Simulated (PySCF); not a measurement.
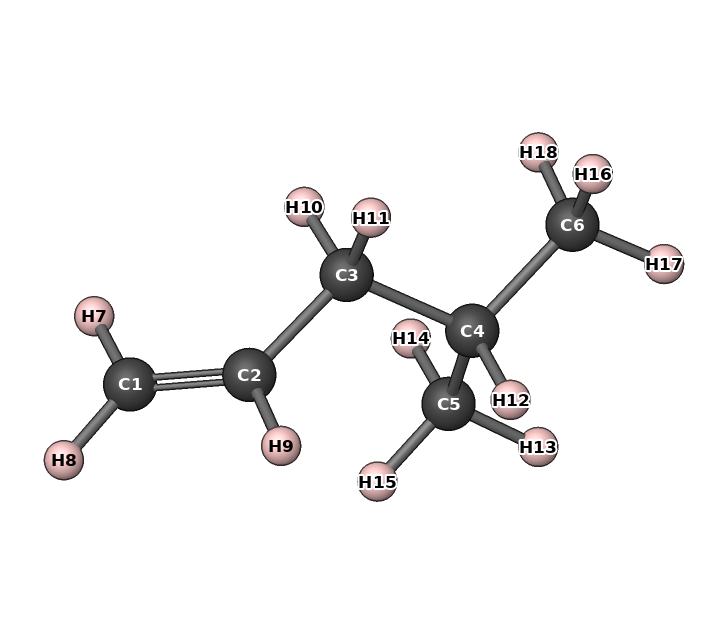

The questions are on isotropic NMR shieldings of the H atoms. Computed geometry: PBE0-D3(BJ)/def2-SVP optimisation. No frequency run is at hand to confirm it as a minimum. Properties computed with GIAO PBE0/pcSseg-1 NMR shielding, non-relativistic, IEF-PCM cyclohexane (PySCF 2.14.0).

Question: Which H atom is the most shielded (lowest chemical shift)?

Answer: H14 (30.97 ppm).

Question: Which H atom is the least shielded (highest chemical shift)?

Answer: H9 (25.29 ppm).

Question: How wide is the range of H shifts?

Answer: 5.69 ppm.

Give the isotropic NMR shieldings of the H atoms atom by atom.

```
atom  σ (ppm)
  H7    25.90
  H8    25.93
  H9    25.29
 H10    29.80
 H11    29.01
 H12    29.90
 H13    30.38
 H14    30.97
 H15    29.95
 H16    30.18
 H17    30.13
 H18    30.57
```

Timing: the PBE0/pcSseg-1 NMR shielding run behind this (18 atoms in its input) took 56 s of wall time on one thread (processor not recorded).
